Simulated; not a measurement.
Single-point calculation, with input and output: PrClO (part 1 of 2)

System: PrClO (P4/nmm, 6 atoms in the cell).
Method: DFT LDA+U+J, scalar-relativistic, plane waves, PAW, U = 6 eV, J = 0.5 eV on Pr atom 1 f; U = 6 eV, J = 0.5 eV on Pr atom 2 f, spin-polarised.

The structure was built on a prototype by a generator; it need not be a known phase. The run did not end well. It belongs to a series of runs on one base structure; here: random orbitals: random, fewer filling. Figures and captions count atoms from 1; the log counts them from 0 in places.

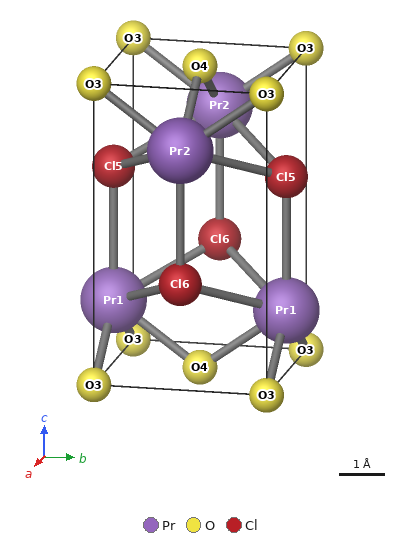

**Figure 1.** The input geometry (ball-and-stick view of the cell of the calculation, seen slightly off an axis; atoms are numbered from 1 in the order of the input).

The input
```yaml
crystal:
  lattice:
    - [3.98723146, 0.0, 0.0]
    - [0.0, 3.98723146, 0.0]
    - [0.0, 0.0, 7.02955697]
  atoms:
    - { symbol: Pr, position: [0.5, 0.0, 0.2058], spin: 1.0 }
    - { symbol: Pr, position: [0.0, 0.5, 0.7942], spin: -1.0 }
    - { symbol: O, position: [0.0, 0.0, 0.0] }
    - { symbol: O, position: [0.5, 0.5, 0.0] }
    - { symbol: Cl, position: [0.5, 0.0, 0.6497] }
    - { symbol: Cl, position: [0.0, 0.5, 0.3503] }
basis:
  ecutwfc: 420
  ecutrho_ratio: 4
kpoints:
  mp_grid: { grid: [5, 5, 3] }
hamiltonian:
  xc: lda
  hubbard:
    sites:
      - { site: 0, l: f, u: 6.0, j: 0.5, starting_ns: [{ spin: up, occupation_matrix: s0up }, { spin: down, occupation_matrix: s0down }] }
      - { site: 1, l: f, u: 6.0, j: 0.5, starting_ns: [{ spin: up, occupation_matrix: s1up }, { spin: down, occupation_matrix: s1down }] }
    occupation_matrices:
      s0up:
        matrix:
          - [0.38438, 0.0, -0.29973, 0.24096, -0.08228, -0.1528, -0.18807]
          - [0.0, 0.02, 0.0, 0.0, 0.0, 0.0, 0.0]
          - [-0.29973, 0.0, 0.26655, -0.19821, 0.06768, 0.12569, 0.1547]
          - [0.24096, 0.0, -0.19821, 0.17934, -0.05441, -0.10105, -0.12437]
          - [-0.08228, 0.0, 0.06768, -0.05441, 0.03858, 0.0345, 0.04247]
          - [-0.1528, 0.0, 0.12569, -0.10105, 0.0345, 0.08408, 0.07887]
          - [-0.18807, 0.0, 0.1547, -0.12437, 0.04247, 0.07887, 0.11707]
      s0down:
        matrix:
          - [0.02, 0.0, 0.0, 0.0, 0.0, 0.0, 0.0]
          - [0.0, 0.02, 0.0, 0.0, 0.0, 0.0, 0.0]
          - [0.0, 0.0, 0.02, 0.0, 0.0, 0.0, 0.0]
          - [0.0, 0.0, 0.0, 0.02, 0.0, 0.0, 0.0]
          - [0.0, 0.0, 0.0, 0.0, 0.02, 0.0, 0.0]
          - [0.0, 0.0, 0.0, 0.0, 0.0, 0.02, 0.0]
          - [0.0, 0.0, 0.0, 0.0, 0.0, 0.0, 0.02]
      s1up:
        matrix:
          - [0.02, 0.0, 0.0, 0.0, 0.0, 0.0, 0.0]
          - [0.0, 0.02, 0.0, 0.0, 0.0, 0.0, 0.0]
          - [0.0, 0.0, 0.02, 0.0, 0.0, 0.0, 0.0]
          - [0.0, 0.0, 0.0, 0.02, 0.0, 0.0, 0.0]
          - [0.0, 0.0, 0.0, 0.0, 0.02, 0.0, 0.0]
          - [0.0, 0.0, 0.0, 0.0, 0.0, 0.02, 0.0]
          - [0.0, 0.0, 0.0, 0.0, 0.0, 0.0, 0.02]
      s1down:
        matrix:
          - [0.06589, 0.0146, -0.09804, -0.05632, 0.0, 0.12933, 0.10847]
          - [0.0146, 0.02465, -0.0312, -0.01792, 0.0, 0.04115, 0.03451]
          - [-0.09804, -0.0312, 0.22946, 0.12033, 0.0, -0.27631, -0.23174]
          - [-0.05632, -0.01792, 0.12033, 0.08912, 0.0, -0.15873, -0.13313]
          - [0.0, 0.0, 0.0, 0.0, 0.02, 0.0, 0.0]
          - [0.12933, 0.04115, -0.27631, -0.15873, 0.0, 0.38449, 0.3057]
          - [0.10847, 0.03451, -0.23174, -0.13313, 0.0, 0.3057, 0.27639]
    ns_hold: until_converged
scf:
  occupations: { method: gaussian, width: 0.05 }
  lower_state_search: "off"
  max_iter: 150
output:
  forces: true
  stress: true
  eigenvalues: true
  populations: true
  hubbard: { sites: [{ site: 0, l: f }, { site: 1, l: f }] }
magnetization:
  spin_polarized: true
```

Hardware: 4 threads of Arm Neoverse V1, 24 GiB of memory available, shared host.

Run as:
```bash
dft run input.yaml --threads 4 --pin off --max-ram 6144MiB --backend cpu --events-out ev --progress --plain --runs-dir out
```

Log
```
Warning: crystal.symmetry: narrowed to the stabiliser of the occupation matrices — unitary ops 8 → 1, anti-unitary 8 → 0; lowered by the specified shells (site 0, l: f), (site 1, l: f); largest admitted image defect 2.2e-16, smallest excluded 3.2e-1 — at a splitting's scale: the group the occupation matrices' own texture admits
Pr: projections on atomic orbitals take those of the free atom [Kr 4d10] 4f3 5s2 5p6 5d0 6s2, of charge +0.00 (hamiltonian.pseudopotentials.projection_atoms); the dataset's partial waves leave at most 1.4e-3 of an orbital's norm unspanned inside its sphere
O: projections on atomic orbitals take those of the free atom [He] 2s2 2p4, of charge +0.00 (hamiltonian.pseudopotentials.projection_atoms); the dataset's partial waves leave at most 1.9e-8 of an orbital's norm unspanned inside its sphere
Cl: projections on atomic orbitals take those of the free atom [Ne] 3s2 3p5, of charge +0.00 (hamiltonian.pseudopotentials.projection_atoms); the dataset's partial waves leave at most 2.1e-7 of an orbital's norm unspanned inside its sphere
band count auto-derived: 43, from the close of a first SCF at 33 (N_el = 52.0; filled up to band 26; 33 by the electrons, moments and atoms)
Engine: dft, aarch64-unknown-linux-gnu
Pseudopotentials: kind: paw
Pseudopotential: Pr, paw, valence charge 13, recommended cutoff 420 eV (normal), Pr.paw
Pseudopotential: O, paw, valence charge 6, recommended cutoff 420 eV (normal), O.paw
Pseudopotential: Cl, paw, valence charge 7, recommended cutoff 420 eV (normal), Cl.paw
Functional definition: SPW92
  exchange = slater_x
  correlation = pw_c
Crystal: 6 atoms, lattice volume = 111.756 Å³
Basis set: ecut = 420 eV, 2183 PW (Γ)
Bands: 33, of which v1, the nominal top of the filled ones, is band 26 counted from 1 (25 counted from 0)
Symmetry: 1 space group operations
k-points: 38 of 75 (time reversal used)
Non-local potential: Pr, projectors of the file, l = 0: 3, l = 1: 2, l = 2: 2, l = 3: 3
Non-local potential: O, projectors of the file, l = 0: 2, l = 1: 2, l = 2: 1
Non-local potential: Cl, projectors of the file, l = 0: 2, l = 1: 2, l = 2: 2
PAW form: soft (Blöchl's): semilocal exchange-correlation on the pseudo side does not see the compensation charge
PAW frozen core: Pr, regenerated for the run's functional, and the local potential with it (the file was generated under x = pbe(κ = 0.804, μ = 0.2195149727645171), c = pbe(β = 0.06672455060314922))
PAW frozen core: O, regenerated for the run's functional, and the local potential with it (the file was generated under x = pbe(κ = 0.804, μ = 0.2195149727645171), c = pbe(β = 0.06672455060314922))
PAW frozen core: Cl, regenerated for the run's functional, and the local potential with it (the file was generated under x = pbe(κ = 0.804, μ = 0.2195149727645171), c = pbe(β = 0.06672455060314922))
PAW one-centre angular grid: Pr, 590 points (default); XC on 64 Gauss nodes
PAW one-centre angular grid: O, 110 points (default); XC on 64 Gauss nodes
PAW one-centre angular grid: Cl, 110 points (default); XC on 64 Gauss nodes
Initial density: superposition of atomic densities (chi_scale 0.1, normalization cell, long waves kept (reshape's long-wave potential 0.04 eV rms))
Starting moments: Σ|m| = 2 μB on 2 of 6 sites
Initial wavefunctions: pseudopotential atomic-orbital guess
Functional: x = slater, c = lda
```

Time and hardware: the run behind this (6 atoms in its input) lasted 2.8 min of wall time on 4 threads of Arm Neoverse V1. The machine was shared with other jobs. The program was a development build.
